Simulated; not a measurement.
# H2O on Al(110), shortbridge start, 2x2 cell: photoemission fingerprints, part 5 of 5

What would XPS and UPS show for H2O on Al(110), shortbridge start, 2x2 cell?

DFT, PBE, plane-wave PAW, default files, scalar-relativistic.

So far, work function, upper face (eV): step 2 (the clean face) 3.95; step 3 (relaxation) 3.46; step 4 (layer-resolved bands, DOS and potential) 3.42; step 5 (a slab without images along the normal) 3.42.

### 8. Z+1 stand-in on atom 12

System of this step: Al19SiH2O. The cell holds 23 atoms: 2 H, 1 O, 19 Al and 1 Si. Its edges and angles: a = 8.080 Å, b = 5.713 Å, c = 22.713 Å, α = 90.0°, β = 90.0°, γ = 90.0°. It derives from Al. Regions: ad, 3 atoms (2 H and 1 O); L1, 4 atoms (4 Al); L2, 4 atoms (4 Al); L3, 4 atoms (1 Si and 3 Al); rest, 8 atoms (8 Al). Vacuum lies along c.

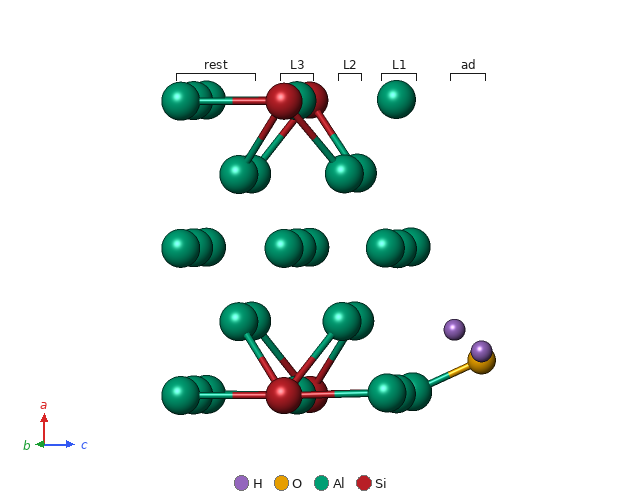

The cell of this step (hydrogen purple, oxygen orange, aluminium teal, silicon red). Bonds to atoms that aren't drawn are left out. Some periodic images of atoms are drawn too.

The same swap on atom 12.

File input.yaml:

```yaml
crystal:
  lattice:
    - [8.08, 0.0, 0.0]
    - [0.0, 5.713422792, 0.0]
    - [0.0, 0.0, 22.713422792]
  atoms:
    - { symbol: H, position: [0.2237512162, -0.0749820478, 0.6612982563] }
    - { symbol: H, position: [1.1473865684, 0.173816146, 0.6706406818] }
    - { symbol: O, position: [0.1170194031, 0.0082342954, 0.6655204886] }
    - { symbol: Al, position: [0.0093140129, -0.0023499738, 0.5812410721] }
    - { symbol: Al, position: [0.5014550992, 3.14707e-05, 0.5793937261] }
    - { symbol: Al, position: [0.0042835065, 0.5006528974, 0.5771888941] }
    - { symbol: Al, position: [0.4970369883, 0.4997116553, 0.578446747] }
    - { symbol: Al, position: [0.2507360934, 0.2498454135, 0.5186197924] }
    - { symbol: Al, position: [0.7530800428, 0.2469631598, 0.5217034718] }
    - { symbol: Al, position: [0.2509210876, 0.7512887004, 0.5188001007] }
    - { symbol: Al, position: [0.7523659003, 0.7512043778, 0.5216302509] }
    - { symbol: Si, position: [0.0, 0.0, 0.45597317] }
    - { symbol: Al, position: [0.5, 0.0, 0.45597317] }
    - { symbol: Al, position: [0.0, 0.5, 0.45597317] }
    - { symbol: Al, position: [0.5, 0.5, 0.45597317] }
    - { symbol: Al, position: [0.25, 0.25, 0.393087197] }
    - { symbol: Al, position: [0.75, 0.25, 0.393087197] }
    - { symbol: Al, position: [0.25, 0.75, 0.393087197] }
    - { symbol: Al, position: [0.75, 0.75, 0.393087197] }
    - { symbol: Al, position: [0.0, 0.0, 0.330201224] }
    - { symbol: Al, position: [0.5, 0.0, 0.330201224] }
    - { symbol: Al, position: [0.0, 0.5, 0.330201224] }
    - { symbol: Al, position: [0.5, 0.5, 0.330201224] }
kpoints:
  mp_grid: { grid: [6, 8, 1] }
scf:
  occupations: { method: fermi_dirac, width: 0.05 }
  n_extra_bands: 19
hamiltonian:
  xc: pbe
  pseudopotentials: { kind: paw }
output:
  forces: true
  write_potential: true
  volumetric_format: []
efield:
  axis: 3
  dipole_correction: true
```

On the command line:

```bash
> dft run input.yaml --threads 4 --pin off --max-ram 12288MiB --backend cpu --events-out ev --progress --plain --runs-dir out
```

Numbers of over 12 decimals in the logs are rounded to 6 here.

The program printed:

```text
[...]
Crystal: 23 atoms, lattice volume = 1048.553 Å³
Basis set: ecut = 420 eV, 20651 PW (Γ), exchange–correlation on 120×80×320 points (8 copies of the dense FFT grid, shifted against one another)
Bands: 54, of which v1, the nominal top of the filled ones, is band 35 counted from 1 (34 counted from 0)
Symmetry: 1 space group operations
[...]
k-point 1: bands = [... 31 lower, -0.5675, -0.4567, -0.4261, -0.0568, 0.0613, 0.2203, 0.8005, 0.8557, ... 15 higher]
  k-point 2: bands = [... 31 lower, -0.3777, -0.3216, -0.2825, -0.0020, 0.3858, 0.5556, 0.7196, 0.7490, ... 15 higher]
  k-point 25: bands = [... 31 lower, -0.3659, -0.2128, 0.0048, 0.1127, 0.1242, 1.1813, 1.3160, 1.3363, ... 15 higher]
[key lines of the parts left out:]
SCF converged after 8 iterations
Free energy (F): -11441.940685 eV
Fermi energy:    0.217583 eV
Dipole field:    D = 0.023143 V/Å  (p = 0.134108 e·Å, saw-weighted, corrected)
Work function:   Φ+ = 3.4121 eV   Φ− = 3.9378 eV
```

Elapsed: 28 s, on 4 threads of Intel Xeon Platinum 8559C (Emerald Rapids), shared host; peak memory 2.4 GiB.

Numbers from this step:

- free energy: -11441.9407 eV
- energy at zero smearing: -11441.8991 eV
- smearing term TS: 0.08327 eV
- Fermi energy: 0.2176 eV

### 9. Shifts from the Z+1 runs

An atom with a screened core hole acts like the next element, so the difference of two such total energies is the shift between the two sites; positive is more bound. Shifts count from the last listed atom of each element.

```csv
atom,region,replaced by,shell meant,free energy (eV),shift (eV)
Al4,layer 1,Si,2p,-11441.480,+0.46
Al7,layer 1,Si,2p,-11442.036,-0.10
Al12,layer 3,Si,2p,-11441.941,+0.00
```

The stand-in's nearest image is 5.7 Å away. The method gives no absolute levels and the same shift for every shell of an atom.

### 10. Other settings: accuracy = "medium"

This step: DFT, PBE, plane-wave PAW, default files, scalar-relativistic; changed: accuracy = "medium".

System of this step: Al20H2O. The cell holds 23 atoms: 2 H, 1 O and 20 Al. Cell: a = 8.080 Å, b = 5.713 Å, c = 22.713 Å, α = 90.0°, β = 90.0°, γ = 90.0°. It derives from Al. How the cell was made: adsorbate; added: H2O; site: shortbridge; coverage 0.25 monolayer; cell: 2x2; on one face. Regions: ad, 3 atoms (2 H and 1 O); L1, 4 atoms (4 Al); L2, 4 atoms (4 Al); L3, 4 atoms (4 Al); rest, 8 atoms (8 Al). Vacuum lies along c.

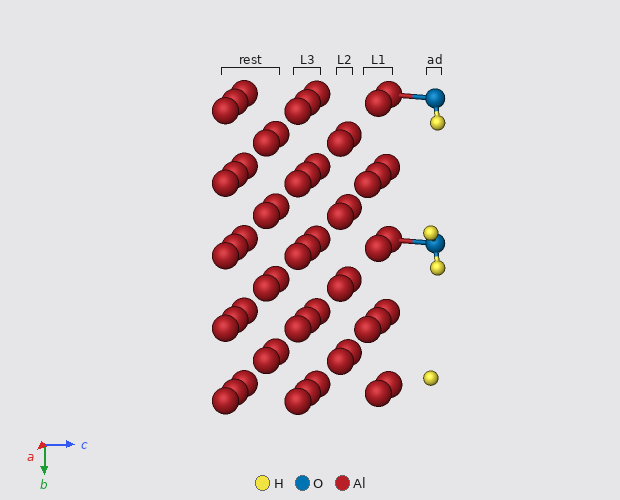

The cell of this step (hydrogen yellow, oxygen blue, aluminium red). Bonds to atoms that aren't drawn are left out. 1×2×1 cells are drawn. Some periodic images of atoms are drawn too.

Some settings are changed to see whether the read-outs move.

input.yaml: that of step 8 with these lines changed.

```diff
@@ -17,3 +17,3 @@
     - { symbol: Al, position: [0.7523659003, 0.7512043778, 0.5216302509] }
-    - { symbol: Si, position: [0.0, 0.0, 0.45597317] }
+    - { symbol: Al, position: [0.0, 0.0, 0.45597317] }
     - { symbol: Al, position: [0.5, 0.0, 0.45597317] }
@@ -33,3 +33,3 @@
   occupations: { method: fermi_dirac, width: 0.05 }
-  n_extra_bands: 19
+  n_extra_bands: 27
 hamiltonian:
@@ -41,2 +41,13 @@
   volumetric_format: []
+  dos:
+    projected:
+      site_lists:
+        adsorbate: [0, 1, 2]
+        layer_1: [3, 4, 5, 6]
+        layer_2: [7, 8, 9, 10]
+        layer_3: [11, 12, 13, 14]
+        other_layers: [15, 16, 17, 18, 19, 20, 21, 22]
+    de: 0.05
+    e_range: [-30, 12]
+    method: { smearing: { sigma: 0.15, scheme: gaussian } }
 efield:
@@ -44 +55,2 @@
   dipole_correction: true
+accuracy: medium
```

The program printed:

```text
[...]
Crystal: 23 atoms, lattice volume = 1048.553 Å³
Basis set: ecut = 420 eV, 20651 PW (Γ), exchange–correlation on 120×80×320 points (8 copies of the dense FFT grid, shifted against one another)
Bands: 61, of which v1, the nominal top of the filled ones, is band 34 counted from 1 (33 counted from 0)
Symmetry: 1 space group operations
[...]
k-points: 26 of 48 (time reversal used)
[...]
SCF iter   1: F=—  HF=-11344.024812 eV  |F-HF|=—  |Δ(HF+E_count)|=         —  Δρ=1.49e-3  dr2=5.69e-2  ethr=1.77e-3  p=0.095 e·Å  D=1.65e-2 V/Å  ΔV_dip=-0.37 eV  dr2_dipole=6.55e-6  V_vac-E_F(+/−)=3.60/3.98 eV  ⟨swp⟩=8.3  Hψ=9579  notcnv=0  defer=198
[...]
SCF iter   7: F=-11344.021845 eV  HF=-11344.021845 eV  |F-HF|=5.09e-8  |Δ(HF+E_count)|=   7.10e-7  Δρ=1.86e-6  dr2=7.06e-8  ethr=1.47e-10  p=0.141 e·Å  D=2.43e-2 V/Å  ΔV_dip=-0.55 eV  dr2_dipole=5.52e-9  V_vac-E_F(+/−)=3.42/3.97 eV  ⟨swp⟩=40.1  Hψ=19232  notcnv=0
SCF 1 converged in 7 iterations: F = -11344.021845 eV  dr2 = 7.06e-8
[...]
SCF converged after 7 iterations
Free energy (F): -11344.021845 eV
[...]
Internal energy: -11343.938449 eV  (E = F + TS)
E sigma→0 (E₀):  -11343.980147 eV
Entropy (-TS):   -0.083396 eV (-3.626 meV/atom)
Fermi energy:    0.193530 eV
Dipole field:    D = 0.024266 V/Å  (p = 0.140614 e·Å, saw-weighted, corrected)
Work function:   Φ+ = 3.4160 eV   Φ− = 3.9672 eV
[...]
--- Forces (eV/Å), atoms counted from 1 ---
  atom   1  H      0.00138007     0.00127640    -0.00023768
  atom   2  H      0.00326299    -0.00171262    -0.00001819
  atom   3  O     -0.00690656    -0.00190032    -0.00636780
  atom   4  Al     0.00700423    -0.00281181    -0.07245187
  atom   5  Al    -0.00225567    -0.00048073    -0.08991153
  atom   6  Al    -0.01529902     0.00172787    -0.07873801
  atom   7  Al     0.00235092    -0.00162670    -0.06232457
  atom   8  Al     0.00349941    -0.00030286    -0.01769357
  atom   9  Al    -0.00370450     0.01025965    -0.03193403
  atom  10  Al     0.00126530    -0.00098815    -0.01597693
  atom  11  Al    -0.00288592    -0.00610148    -0.02592845
  atom  12  Al    -0.04831164     0.00172644    -0.11535701
  atom  13  Al     0.06978787     0.00687124    -0.07274548
  atom  14  Al    -0.02324267     0.00193847    -0.13597191
  atom  15  Al     0.08506270    -0.00675158    -0.10677995
  atom  16  Al     0.02012380     0.00014043    -0.09562350
  atom  17  Al    -0.05038593     0.00520244    -0.04173857
  atom  18  Al     0.01788496     0.00183252    -0.09657464
  atom  19  Al    -0.04742630    -0.01112564    -0.04247987
  atom  20  Al    -0.01107305    -0.00300752     0.27690582
  atom  21  Al     0.00177570     0.00845949     0.27374588
  atom  22  Al     0.01854321     0.00567741     0.33459596
  atom  23  Al    -0.02051296    -0.00828769     0.22367569
  max |Σ_I F_I| component: 6.98e-5 eV/Å
--- Band table (eV; the first three rows and the last of 26) ---
  k-point 0: bands = [... 30 lower, -0.8308, -0.6562, -0.5863, -0.5741, 0.1026, 0.5580, 0.7460, 0.8699, ... 23 higher]
  k-point 1: bands = [... 30 lower, -0.5977, -0.5713, -0.4589, -0.4363, -0.0177, 0.1008, 0.2091, 0.9603, ... 23 higher]
  k-point 2: bands = [... 30 lower, -0.5651, -0.3932, -0.3024, -0.2275, 0.1227, 0.3666, 0.6349, 0.6980, ... 23 higher]
  k-point 25: bands = [... 30 lower, -0.3798, -0.2499, 0.0435, 0.0541, 0.1135, 0.1279, 1.2865, 1.3045, ... 23 higher]
```

Run time: 33 s. Hardware: 4 threads; peak memory 2.5 GiB.

This step gave:

| Quantity | Value |
| --- | --- |
| free energy | -11344.0218 eV |
| energy at zero smearing | -11343.9801 eV |
| smearing term TS | 0.08340 eV |
| Fermi energy | 0.1935 eV |

Maxima picked by a test of local sharpness, so broad peaks and shoulders can be missing; peaks within 0.45 eV of a curve's cut are left out. Valence peaks, by row, the first 40 of 61 rows:

```csv
photon energy (eV),binding energy (eV),height (% of the maximum within 13 eV),main shell,its share (%)
21.2,8.4,63.26,O 2p,87.66
21.2,6.5,50.72,O 2p,93.77
21.2,3.3,6.204,Al 3s,60.55
21.2,2.1,5.494,Al 3s,55.09
21.2,1.5,4.412,Al 3s,60.75
21.2,0.7,6.362,Al 3s,55.78
21.2,0.15,4.885,Al 3s,60.28
100,23.5,116.3,O 2s,94.19
100,11.15,100,O 2p,96.69
100,8.4,77.04,O 2p,82.87
100,6.5,67.08,O 2p,81.63
100,5.8,26.87,O 2p,56.41
100,4.95,17.27,Al 3p,37.25
100,4.2,14.31,Al 3p,45.78
100,3.3,18.41,Al 3p,51.73
100,2.1,19.32,Al 3p,61.73
100,1.5,15.08,Al 3p,59.03
100,0.75,19.78,Al 3p,58.74
100,0.15,14.16,Al 3p,53.31
1487,23.5,397.4,O 2s,99.38
1487,8.35,81,Al 3s,61.7
1487,7.2,58.94,Al 3s,83.39
1487,6.5,77.73,Al 3s,68.22
1487,5.7,82.45,Al 3s,87.05
1487,4.85,87.99,Al 3s,88.97
1487,4.2,79.09,Al 3s,87.82
1487,3.8,68.36,Al 3s,88.3
1487,3.3,100,Al 3s,85.77
1487,2.8,81.78,Al 3s,83.24
1487,2.1,86.53,Al 3s,79.47
1487,1.45,74.48,Al 3s,82.58
1487,0.7,99.1,Al 3s,81.8
1487,0.15,79.38,Al 3s,84.89
5415,23.5,278.7,O 2s,99.44
5415,8.35,70.42,Al 3s,79.06
5415,7.2,58.52,Al 3s,94.11
5415,6.5,69.44,Al 3s,85.53
5415,5.7,83.1,Al 3s,96.83
5415,4.8,90.14,Al 3s,97.4
5415,4.2,80.26,Al 3s,96.98
```

Spectra as before, but with a recipe of its own (widths, and in some runs the light), which changes peak heights and what is resolved: Gaussian 0.15 eV, Lorentzian 0.05 eV plus 0 times the binding energy, linear light, analyser at 0°, emission 0° from the normal, Fermi edge at 300 K; some photon energies differ too.

The work function move by 0.00 eV at most against the base run, and the converged energy is the same to the last digits.

### 11. Summary of results

* work function: 3.42 eV (other face 3.97 eV)
* change from the clean face: -0.54 eV
* Al core shifts among the listed atoms, from the last listed one: -0.10 to +0.46 eV

In words: The Fermi level of H2O on Al(110), shortbridge start, 2x2 cell lies 3.42 eV (other face 3.97 eV) below the vacuum, a change of -0.54 eV from the clean face. Only the strongest levels a point were stored, too few to count surface states. The group slid 1.7 Å sideways from its starting site. After relaxation O3 stands 1.96 Å above the top layer, bonded to 1 Al atom at 2.10 Å. The bare lower face differs from the lower face of the clean 1×1 slab by 0.03 eV, a measure of the error from mesh and slab. Core shifts by the Z+1 route: Al -0.10 to +0.46 eV. Among the sites run, the most bound Al 2p level is that of Al4 (layer 1), bonded to 7 Al and 1 O; the least bound, 0.56 eV shallower, that of Al7 (layer 1), bonded to 7 Al. At 21.2 eV the valence spectrum has its highest listed peaks within 10.8 eV at 6.5 eV (O 2p) and 8.4 eV (O 2p). At 1486.7 eV the valence spectrum has its highest listed peaks within 13 eV at 0.1 eV (Al 3s), 0.7 eV (Al 3s), 2.1 eV (Al 3s), 3.2 eV (Al 3s) and 4.8 eV (Al 3s). The shell named is the one with most of the intensity, cross sections included, not always the one with most states there. In the main run, from 1486.7 eV towards hard X-rays the Al 3s share grows by 22 points, as its cross section falls more slowly with photon energy than those of the shells it gains on. With Coulomb interaction cut along the normal, the work function stays within 0.02 eV. The slab's own atoms span 5.7 Å, so bulk bands appear as a few quantum-well levels, and states of the two faces can mix.

[Logs are printed without paths, hosts, clocks, repeated set-up lines and the standing remarks that a program may print on its own settings, such as how far it seeks lower states.]

[Hosts, paths, dates, database ids (printed as entryN), source tags and the programs' standing remarks are cut or masked in the printed files.]

[Maps of the electrostatic potential energy from the program leave out the sawtooth potential of an applied field or a dipole correction, so their vacuum need not be flat; work functions include it.]
